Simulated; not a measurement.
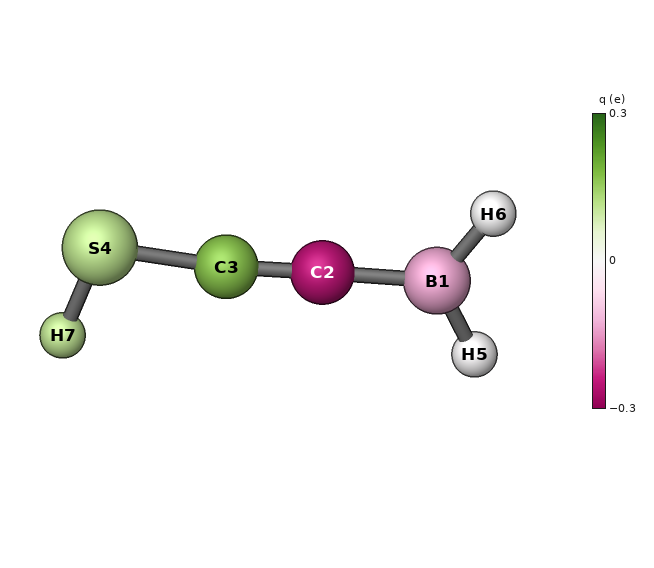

Atoms are coloured by their Mulliken charges. Computed geometry: PBE-D4/def2-SVP optimisation. No frequency run is at hand to confirm it as a minimum. Properties computed with RKS PBE-D4/def2-SVP.

List the Mulliken charges.

```csv
atom,value (e)
B1,−0.13
C2,−0.25
C3,0.17
S4,0.11
H5,0.00
H6,0.00
H7,0.11
```

Mulliken values depend strongly on the basis set and can even reverse the polarity of a bond.

Run time: the run behind this (7 atoms in its input) took 9 s of wall time on 2 threads of Arm Neoverse V2. The host was shared, so the time is rough. The program was a development build.
